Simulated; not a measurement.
**Run report: LaHg2, geometry relaxation (part 1 of 2)**

LaHg2 (P6/mmm, 3 atoms in the cell), computed with DFT PBE, scalar-relativistic, plane waves, PAW, no spin polarisation.

Figures and captions count atoms from 1; the log counts them from 0 in places.

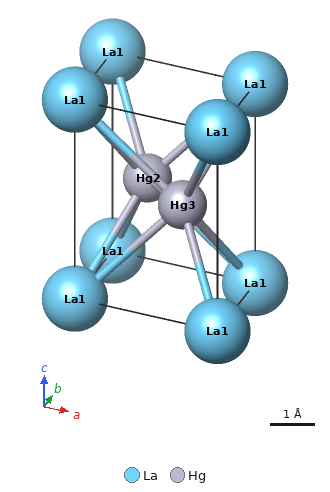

Figure 1. The structure as given in the input (ball-and-stick view of the cell of the calculation, seen slightly off an axis; atoms are numbered from 1 in the order of the input).

Input:
```yaml
crystal:
  lattice:
    - [4.3557215197, 0.0, 0.0]
    - [-2.1778607598, 3.7721654878, 0.0]
    - [0.0, 0.0, 4.7162100194]
  atoms:
    - { symbol: La, position: [0.0, 0.0, 0.0] }
    - { symbol: Hg, position: [0.3333333333, 0.6666666667, 0.5] }
    - { symbol: Hg, position: [0.6666666667, 0.3333333333, 0.5] }
basis:
  ecutwfc: 420
  ecutrho_ratio: 4
kpoints:
  mp_grid: { grid: [8, 8, 6] }
hamiltonian:
  xc: pbe
scf:
  occupations: { method: gaussian, width: 0.05 }
output:
  forces: true
  stress: true
  eigenvalues: true
relax:
  f_tol: 0.015
  max_steps: 40
  cell: { stress_tol: 0.15, fix: [volume] }
```

Hardware: 4 threads of Arm Neoverse V1, 24 GiB of memory available, shared host.

Command:
```bash
dft run input.yaml --threads 4 --pin off --max-ram 6144MiB --backend cpu --events-out ev --progress --plain --runs-dir out
```

Log:
```
Engine: dft, aarch64-unknown-linux-gnu
Pseudopotentials: kind: paw
Pseudopotential: La, paw, valence charge 11, recommended cutoff 420 eV (normal), La.paw
Pseudopotential: Hg, paw, valence charge 20, recommended cutoff 420 eV (normal), Hg.paw
Functional definition: PBE
  parameter kappa = 0.804
  parameter beta = 0.06672455060314922
  exchange = pbe_x(kappa = kappa, mu = beta*pi^2/3)
  correlation = pbe_c(beta = beta)
Crystal: 3 atoms, lattice volume = 77.490 Å³
Basis set: ecut = 420 eV, 1545 PW (Γ), exchange–correlation on 60×60×64 points (8 copies of the dense FFT grid, shifted against one another)
Bands: 31, of which v1, the nominal top of the filled ones, is band 26 counted from 1 (25 counted from 0)
Symmetry: 24 space group operations
Space group: P6/mmm (ITA 191), of the structure as read, at distance tolerance 4.3e-5 Å
k-points: 40 of 384
Non-local potential: La, projectors of the file, l = 0: 3, l = 1: 2, l = 2: 2, l = 3: 3
Non-local potential: Hg, projectors of the file, l = 0: 3, l = 1: 2, l = 2: 2, l = 3: 1
PAW form: soft (Blöchl's): semilocal exchange-correlation on the pseudo side does not see the compensation charge
PAW one-centre angular grid: La, 590 points (default); XC on 64 Gauss nodes
PAW one-centre angular grid: Hg, 590 points (default); XC on 64 Gauss nodes
Initial density: superposition of atomic densities (neutral atoms: chi_scale 0, normalization atom), corrected by the library's trained network
Initial wavefunctions: pseudopotential atomic-orbital guess
Functional: x = pbe(κ = 0.804, μ = 0.2195149727645171), c = pbe(β = 0.06672455060314922)
SCF iter   1: F=—  HF=-33876.888831 eV  |F-HF|=—  |Δ(HF+E_count)|=         —  Δρ=3.17e-3  dr2=6.89e-3  ethr=1.77e-3  ⟨swp⟩=4.9  Hψ=4285  notcnv=0
preconditioner: auto → Kerker (q_TF=auto, 2.545 Å⁻¹)  [metal: Δε(μ)=0.015 eV  Ē_g=9.533 eV  σ=0.050 eV  W_gap=0.17  n_scr=20 (ndim 8)  ℏωp=24.2 eV  f_vac=0.000  D(μ)=4.29/eV (n_scr^D=40)]
SCF iter   2: F=—  HF=-33876.890755 eV  |F-HF|=—  |Δ(HF+E_count)|=   1.92e-3  Δρ=1.77e-3  dr2=2.14e-3  ethr=1.35e-5  ⟨swp⟩=2.7  Hψ=2763  notcnv=0  defer=45
SCF iter   3: F=—  HF=-33876.890840 eV  |F-HF|=—  |Δ(HF+E_count)|=   8.45e-5  Δρ=5.61e-4  dr2=3.19e-4  ethr=4.19e-6  ⟨swp⟩=2.0  Hψ=2121  notcnv=0  defer=45
SCF iter   4: F=—  HF=-33876.890891 eV  |F-HF|=—  |Δ(HF+E_count)|=   5.12e-5  Δρ=1.98e-4  dr2=3.97e-5  ethr=6.25e-7  ⟨swp⟩=2.7  Hψ=2047  notcnv=0  defer=45
SCF iter   5: F=—  HF=-33876.890901 eV  |F-HF|=—  |Δ(HF+E_count)|=   9.65e-6  Δρ=5.39e-5  dr2=3.75e-6  ethr=7.78e-8  ⟨swp⟩=2.9  Hψ=2142  notcnv=0  defer=45
SCF iter   6: F=—  HF=-33876.890901 eV  |F-HF|=—  |Δ(HF+E_count)|=   4.24e-7  Δρ=1.44e-5  dr2=1.84e-7  ethr=7.36e-9  ⟨swp⟩=2.0  Hψ=1412  notcnv=0  defer=45
SCF iter   7: F=-33876.890901 eV  HF=-33876.890901 eV  |F-HF|=6.91e-10  |Δ(HF+E_count)|=   1.88e-8  Δρ=3.07e-6  dr2=8.53e-9  ethr=1.96e-10  ⟨swp⟩=7.9  Hψ=5487  notcnv=0
SCF 1 converged in 7 iterations: F = -33876.890901 eV  dr2 = 8.53e-9
  greatest PAW one-centre occupation: 1.000 electrons in one spin orbital (limit 2), on the Hg atom at site 2 (counted from 0), in its partial waves of l = 0
relax step   1: F+E_penalty+E_count = -33876.89090112 eV  Δ(F+E_penalty+E_count) = +0.000e0 eV  max|allowed force component| = 1.480e-16 eV/Å  Δτ_max = 0.0000 Å  P = +16.190 GPa  Ω = 77.490 Å³  fix = [volume]  reactions: volume +16.190 GPa  (7 SCF iters, dr2 threshold 1.00e-7 eV, accepted)
Basis set: ecut = 420 eV, 1509 PW (Γ), exchange–correlation on 60×60×64 points (8 copies of the dense FFT grid, shifted against one another)
Initial density: handed on by an earlier stage of this run
Initial wavefunctions: those handed on with the density
iter 1 solved again at ethr=4.46e-5 eV; its pass at ethr=3.10e-3 eV (dr2=2.28e-2 eV) is discarded
SCF iter   1: F=—  HF=-33877.376901 eV  |F-HF|=—  |Δ(HF+E_count)|=         —  Δρ=4.59e-3  dr2=2.24e-2  ethr=4.46e-5  ⟨swp⟩=2.2  Hψ=8955  notcnv=0
preconditioner: auto → Kerker (q_TF=auto, 2.545 Å⁻¹)  [metal: Δε(μ)=0.023 eV  Ē_g=9.581 eV  σ=0.050 eV  W_gap=0.25  n_scr=20 (ndim 8)  ℏωp=24.2 eV  f_vac=0.000  D(μ)=6.36/eV (n_scr^D=70)]
SCF iter   2: F=—  HF=-33877.373951 eV  |F-HF|=—  |Δ(HF+E_count)|=   2.95e-3  Δρ=2.95e-3  dr2=9.46e-3  ethr=4.39e-5  ⟨swp⟩=2.1  Hψ=1554  notcnv=0
SCF iter   3: F=—  HF=-33877.372563 eV  |F-HF|=—  |Δ(HF+E_count)|=   1.39e-3  Δρ=4.83e-4  dr2=2.08e-4  ethr=1.86e-5  ⟨swp⟩=2.1  Hψ=2072  notcnv=0
SCF iter   4: F=—  HF=-33877.372598 eV  |F-HF|=—  |Δ(HF+E_count)|=   3.51e-5  Δρ=1.76e-4  dr2=3.55e-5  ethr=4.07e-7  ⟨swp⟩=2.0  Hψ=2176  notcnv=0
SCF iter   5: F=—  HF=-33877.372604 eV  |F-HF|=—  |Δ(HF+E_count)|=   6.21e-6  Δρ=3.10e-5  dr2=1.17e-6  ethr=6.96e-8  ⟨swp⟩=2.1  Hψ=1942  notcnv=0
SCF iter   6: F=-33877.372604 eV  HF=-33877.372604 eV  |F-HF|=8.88e-9  |Δ(HF+E_count)|=   7.80e-8  Δρ=8.33e-6  dr2=4.31e-8  ethr=5.88e-10  ⟨swp⟩=7.4  Hψ=6609  notcnv=0
the search or the solves at the SCF's close seem to have found levels that the self-consistency loop had missed (the run counts 1). By its estimate they hold under 1e-12 electrons; where the run keeps them, the occupations were computed again with them
SCF 2 converged in 6 iterations: F = -33877.372604 eV  dr2 = 4.31e-8
relax step   2: F+E_penalty+E_count = -33877.37260401 eV  Δ(F+E_penalty+E_count) = -4.817e-1 eV  max|allowed force component| = 1.295e-16 eV/Å  Δτ_max = 0.0000 Å  P = +13.112 GPa  Ω = 77.490 Å³  energy of the carried Pulay correction = -8.016e-5 eV  fix = [volume]  reactions: volume +13.112 GPa  (6 SCF iters, dr2 threshold 3.00e-7 eV, accepted)
Basis set: ecut = 420 eV, 1533 PW (Γ), exchange–correlation on 60×60×64 points (8 copies of the dense FFT grid, shifted against one another)
iter 1 solved again at ethr=2.71e-5 eV; its pass at ethr=3.10e-3 eV (dr2=1.38e-2 eV) is discarded
SCF iter   1: F=—  HF=-33877.794915 eV  |F-HF|=—  |Δ(HF+E_count)|=         —  Δρ=3.36e-3  dr2=1.33e-2  ethr=2.71e-5  ⟨swp⟩=2.3  Hψ=9223  notcnv=0
preconditioner: auto → Kerker (q_TF=auto, 2.545 Å⁻¹)  [metal: Δε(μ)=0.013 eV  Ē_g=9.582 eV  σ=0.050 eV  W_gap=0.15  n_scr=20 (ndim 8)  ℏωp=24.2 eV  f_vac=0.000  D(μ)=3.04/eV (n_scr^D=20)]
SCF iter   2: F=—  HF=-33877.792730 eV  |F-HF|=—  |Δ(HF+E_count)|=   2.19e-3  Δρ=2.22e-3  dr2=6.35e-3  ethr=2.60e-5  ⟨swp⟩=1.6  Hψ=1292  notcnv=0
SCF iter   3: F=—  HF=-33877.791108 eV  |F-HF|=—  |Δ(HF+E_count)|=   1.62e-3  Δρ=3.56e-4  dr2=5.75e-5  ethr=1.24e-5  ⟨swp⟩=2.0  Hψ=1846  notcnv=0
SCF iter   4: F=—  HF=-33877.791061 eV  |F-HF|=—  |Δ(HF+E_count)|=   4.77e-5  Δρ=9.02e-5  dr2=1.59e-5  ethr=1.13e-7  ⟨swp⟩=2.1  Hψ=2289  notcnv=0
SCF iter   5: F=—  HF=-33877.791057 eV  |F-HF|=—  |Δ(HF+E_count)|=   3.70e-6  Δρ=2.60e-5  dr2=1.12e-6  ethr=3.11e-8  ⟨swp⟩=2.3  Hψ=2099  notcnv=0
SCF iter   6: F=-33877.791057 eV  HF=-33877.791057 eV  |F-HF|=4.49e-8  |Δ(HF+E_count)|=   7.71e-8  Δρ=1.10e-5  dr2=1.43e-7  ethr=5.88e-10  ⟨swp⟩=8.3  Hψ=6719  notcnv=0
SCF 3 converged in 6 iterations: F = -33877.791057 eV  dr2 = 1.43e-7
relax step   3: F+E_penalty+E_count = -33877.79105682 eV  Δ(F+E_penalty+E_count) = -4.185e-1 eV  max|allowed force component| = 8.018e-17 eV/Å  Δτ_max = 0.0000 Å  P = +10.138 GPa  Ω = 77.490 Å³  energy of the carried Pulay correction = -1.576e-4 eV  fix = [volume]  reactions: volume +10.138 GPa  (6 SCF iters, dr2 threshold 3.00e-7 eV, accepted)
Basis set: ecut = 420 eV, 1531 PW (Γ), exchange–correlation on 60×60×64 points (8 copies of the dense FFT grid, shifted against one another)
iter 1 solved again at ethr=4.07e-5 eV; its pass at ethr=3.10e-3 eV (dr2=2.08e-2 eV) is discarded
SCF iter   1: F=—  HF=-33878.105454 eV  |F-HF|=—  |Δ(HF+E_count)|=         —  Δρ=3.69e-3  dr2=2.00e-2  ethr=4.07e-5  ⟨swp⟩=2.2  Hψ=9350  notcnv=0
preconditioner: auto → Kerker (q_TF=auto, 2.545 Å⁻¹)  [metal: Δε(μ)=0.017 eV  Ē_g=9.547 eV  σ=0.050 eV  W_gap=0.19  n_scr=20 (ndim 8)  ℏωp=24.2 eV  f_vac=0.000  D(μ)=3.70/eV (n_scr^D=26)]
SCF iter   2: F=—  HF=-33878.101980 eV  |F-HF|=—  |Δ(HF+E_count)|=   3.47e-3  Δρ=2.40e-3  dr2=9.14e-3  ethr=3.92e-5  ⟨swp⟩=1.1  Hψ=1246  notcnv=0
SCF iter   3: F=—  HF=-33878.099599 eV  |F-HF|=—  |Δ(HF+E_count)|=   2.38e-3  Δρ=4.21e-4  dr2=9.58e-5  ethr=1.79e-5  ⟨swp⟩=2.0  Hψ=1804  notcnv=0
SCF iter   4: F=—  HF=-33878.099618 eV  |F-HF|=—  |Δ(HF+E_count)|=   1.89e-5  Δρ=1.22e-4  dr2=2.13e-5  ethr=1.88e-7  ⟨swp⟩=2.0  Hψ=2246  notcnv=0
SCF iter   5: F=—  HF=-33878.099615 eV  |F-HF|=—  |Δ(HF+E_count)|=   3.13e-6  Δρ=4.63e-5  dr2=3.38e-6  ethr=4.18e-8  ⟨swp⟩=2.0  Hψ=2125  notcnv=0
SCF iter   6: F=-33878.099614 eV  HF=-33878.099614 eV  |F-HF|=2.46e-8  |Δ(HF+E_count)|=   6.32e-7  Δρ=1.45e-5  dr2=2.27e-7  ethr=5.88e-10  ⟨swp⟩=7.0  Hψ=7811  notcnv=0
SCF 4 converged in 6 iterations: F = -33878.099614 eV  dr2 = 2.27e-7
relax step   4: F+E_penalty+E_count = -33878.09961416 eV  Δ(F+E_penalty+E_count) = -3.086e-1 eV  max|allowed force component| = 3.084e-17 eV/Å  Δτ_max = 0.0000 Å  P = +7.547 GPa  Ω = 77.490 Å³  energy of the carried Pulay correction = -2.347e-4 eV  fix = [volume]  reactions: volume +7.547 GPa  (6 SCF iters, dr2 threshold 3.00e-7 eV, accepted)
Basis set: ecut = 420 eV, 1501 PW (Γ), exchange–correlation on 60×60×64 points (8 copies of the dense FFT grid, shifted against one another)
iter 1 solved again at ethr=8.24e-5 eV; its pass at ethr=3.10e-3 eV (dr2=4.20e-2 eV) is discarded
SCF iter   1: F=—  HF=-33878.328243 eV  |F-HF|=—  |Δ(HF+E_count)|=         —  Δρ=4.79e-3  dr2=4.07e-2  ethr=8.24e-5  ⟨swp⟩=2.2  Hψ=9298  notcnv=0
preconditioner: auto → Kerker (q_TF=auto, 2.545 Å⁻¹)  [metal: Δε(μ)=0.014 eV  Ē_g=9.488 eV  σ=0.050 eV  W_gap=0.16  n_scr=20 (ndim 8)  ℏωp=24.2 eV  f_vac=0.000  D(μ)=3.26/eV (n_scr^D=26)]
SCF iter   2: F=—  HF=-33878.321005 eV  |F-HF|=—  |Δ(HF+E_count)|=   7.24e-3  Δρ=3.10e-3  dr2=1.88e-2  ethr=7.97e-5  ⟨swp⟩=2.9  Hψ=1507  notcnv=0
SCF iter   3: F=—  HF=-33878.316711 eV  |F-HF|=—  |Δ(HF+E_count)|=   4.29e-3  Δρ=1.06e-3  dr2=1.26e-3  ethr=3.69e-5  ⟨swp⟩=3.0  Hψ=2204  notcnv=0
SCF iter   4: F=—  HF=-33878.316498 eV  |F-HF|=—  |Δ(HF+E_count)|=   2.13e-4  Δρ=3.10e-4  dr2=2.21e-4  ethr=2.47e-6  ⟨swp⟩=2.1  Hψ=2174  notcnv=0
SCF iter   5: F=—  HF=-33878.316473 eV  |F-HF|=—  |Δ(HF+E_count)|=   2.42e-5  Δρ=1.35e-4  dr2=4.58e-5  ethr=4.34e-7  ⟨swp⟩=2.3  Hψ=2045  notcnv=0
SCF iter   6: F=—  HF=-33878.316462 eV  |F-HF|=—  |Δ(HF+E_count)|=   1.14e-5  Δρ=4.46e-5  dr2=4.06e-6  ethr=8.97e-8  ⟨swp⟩=2.0  Hψ=1734  notcnv=0
SCF iter   7: F=-33878.316461 eV  HF=-33878.316461 eV  |F-HF|=3.06e-8  |Δ(HF+E_count)|=   9.76e-7  Δρ=6.30e-6  dr2=6.36e-8  ethr=5.88e-10  ⟨swp⟩=6.7  Hψ=7944  notcnv=0
the search or the solves at the SCF's close seem to have found levels that the self-consistency loop had missed (the run counts 3). By its estimate they hold under 1e-12 electrons; where the run keeps them, the occupations were computed again with them
SCF 5 converged in 7 iterations: F = -33878.316461 eV  dr2 = 6.36e-8
relax step   5: F+E_penalty+E_count = -33878.31646100 eV  Δ(F+E_penalty+E_count) = -2.168e-1 eV  max|allowed force component| = 8.635e-17 eV/Å  Δτ_max = 0.0000 Å  P = +5.258 GPa  Ω = 77.490 Å³  energy of the carried Pulay correction = -3.108e-4 eV  fix = [volume]  reactions: volume +5.258 GPa  (7 SCF iters, dr2 threshold 3.00e-7 eV, accepted)
Basis set: ecut = 420 eV, 1519 PW (Γ), exchange–correlation on 60×60×64 points (8 copies of the dense FFT grid, shifted against one another)
iter 1 solved again at ethr=7.54e-5 eV; its pass at ethr=3.10e-3 eV (dr2=3.85e-2 eV) is discarded
SCF iter   1: F=—  HF=-33878.444232 eV  |F-HF|=—  |Δ(HF+E_count)|=         —  Δρ=4.84e-3  dr2=3.71e-2  ethr=7.54e-5  ⟨swp⟩=2.2  Hψ=9431  notcnv=0
preconditioner: auto → Kerker (q_TF=auto, 2.545 Å⁻¹)  [metal: Δε(μ)=0.015 eV  Ē_g=9.424 eV  σ=0.050 eV  W_gap=0.17  n_scr=26 (ndim 8)  ℏωp=24.2 eV  f_vac=0.000  D(μ)=3.96/eV (n_scr^D=32)]
SCF iter   2: F=—  HF=-33878.438365 eV  |F-HF|=—  |Δ(HF+E_count)|=   5.87e-3  Δρ=3.03e-3  dr2=1.57e-2  ethr=7.27e-5  ⟨swp⟩=2.9  Hψ=1496  notcnv=0
SCF iter   3: F=—  HF=-33878.434922 eV  |F-HF|=—  |Δ(HF+E_count)|=   3.44e-3  Δρ=5.53e-4  dr2=1.56e-4  ethr=3.07e-5  ⟨swp⟩=2.6  Hψ=2147  notcnv=0
SCF iter   4: F=—  HF=-33878.434946 eV  |F-HF|=—  |Δ(HF+E_count)|=   2.39e-5  Δρ=2.39e-4  dr2=7.36e-5  ethr=3.05e-7  ⟨swp⟩=2.6  Hψ=2530  notcnv=0
SCF iter   5: F=—  HF=-33878.434928 eV  |F-HF|=—  |Δ(HF+E_count)|=   1.84e-5  Δρ=7.23e-5  dr2=9.83e-6  ethr=1.44e-7  ⟨swp⟩=2.2  Hψ=2082  notcnv=0
SCF iter   6: F=—  HF=-33878.434926 eV  |F-HF|=—  |Δ(HF+E_count)|=   1.91e-6  Δρ=2.13e-5  dr2=4.13e-7  ethr=1.93e-8  ⟨swp⟩=2.2  Hψ=2203  notcnv=0
SCF iter   7: F=-33878.434926 eV  HF=-33878.434926 eV  |F-HF|=1.62e-8  |Δ(HF+E_count)|=   2.49e-8  Δρ=5.66e-6  dr2=4.60e-8  ethr=5.88e-10  ⟨swp⟩=7.2  Hψ=6491  notcnv=0
the search or the solves at the SCF's close seem to have found levels that the self-consistency loop had missed (the run counts 1). By its estimate they hold under 1e-12 electrons; where the run keeps them, the occupations were computed again with them
SCF 6 converged in 7 iterations: F = -33878.434926 eV  dr2 = 4.60e-8
relax step   6: F+E_penalty+E_count = -33878.43492590 eV  Δ(F+E_penalty+E_count) = -1.185e-1 eV  max|allowed force component| = 1.172e-16 eV/Å  Δτ_max = 0.0000 Å  P = +2.925 GPa  Ω = 77.490 Å³  energy of the carried Pulay correction = -3.862e-4 eV  fix = [volume]  reactions: volume +2.925 GPa  (7 SCF iters, dr2 threshold 3.00e-7 eV, accepted)
Basis set: ecut = 420 eV, 1529 PW (Γ), exchange–correlation on 60×60×64 points (8 copies of the dense FFT grid, shifted against one another)
iter 1 solved again at ethr=1.71e-5 eV; its pass at ethr=3.10e-3 eV (dr2=8.72e-3 eV) is discarded
SCF iter   1: F=—  HF=-33878.452178 eV  |F-HF|=—  |Δ(HF+E_count)|=         —  Δρ=2.28e-3  dr2=8.80e-3  ethr=1.71e-5  ⟨swp⟩=2.6  Hψ=8864  notcnv=0
preconditioner: auto → Resta (q_TF=auto, 2.545 Å⁻¹)  ε∞=7.6  [insulator: Δε(μ)=0.077 eV  Ē_g=9.438 eV  σ=0.050 eV  W_gap=0.73  n_scr=26 (ndim 8)  ℏωp=24.2 eV  f_vac=0.000  D(μ)=2.29/eV (n_scr^D=20)  ε∞_Penn≈7.6]
SCF iter   2: F=—  HF=-33878.450411 eV  |F-HF|=—  |Δ(HF+E_count)|=   1.77e-3  Δρ=1.37e-3  dr2=3.13e-3  ethr=1.71e-5  ⟨swp⟩=1.7  Hψ=1287  notcnv=0
SCF iter   3: F=—  HF=-33878.449580 eV  |F-HF|=—  |Δ(HF+E_count)|=   8.32e-4  Δρ=2.27e-4  dr2=2.27e-5  ethr=6.14e-6  ⟨swp⟩=2.6  Hψ=2200  notcnv=0
SCF iter   4: F=—  HF=-33878.449607 eV  |F-HF|=—  |Δ(HF+E_count)|=   2.71e-5  Δρ=7.87e-5  dr2=4.16e-6  ethr=4.44e-8  ⟨swp⟩=2.1  Hψ=2275  notcnv=0
SCF iter   5: F=—  HF=-33878.449608 eV  |F-HF|=—  |Δ(HF+E_count)|=   7.66e-7  Δρ=2.46e-5  dr2=3.63e-7  ethr=8.16e-9  ⟨swp⟩=2.1  Hψ=2084  notcnv=0
SCF iter   6: F=-33878.449608 eV  HF=-33878.449608 eV  |F-HF|=1.21e-8  |Δ(HF+E_count)|=   5.70e-9  Δρ=6.51e-6  dr2=2.21e-8  ethr=5.88e-10  ⟨swp⟩=6.9  Hψ=6214  notcnv=0
SCF 7 converged in 6 iterations: F = -33878.449608 eV  dr2 = 2.21e-8
relax step   7: F+E_penalty+E_count = -33878.44960762 eV  Δ(F+E_penalty+E_count) = -1.468e-2 eV  max|allowed force component| = 1.110e-16 eV/Å  Δτ_max = 0.0000 Å  P = +1.801 GPa  Ω = 77.490 Å³  energy of the carried Pulay correction = -4.205e-4 eV  fix = [volume]  reactions: volume +1.801 GPa  (6 SCF iters, dr2 threshold 3.00e-7 eV, accepted)
Basis set: ecut = 420 eV, 1529 PW (Γ), exchange–correlation on 72×72×48 points (8 copies of the dense FFT grid, shifted against one another)
Initial wavefunctions: pseudopotential atomic-orbital guess (no wavefunctions were taken with the density)
iter 1 solved again at ethr=3.78e-7 eV; its pass at ethr=3.10e-3 eV (dr2=1.93e-4 eV) is discarded
```

Timing: the PBE fixed-volume relaxation behind this (3 atoms in its input) needed 23 s (wall time) on 4 threads of Arm Neoverse V1. The machine was shared with other jobs. The program was a development build.
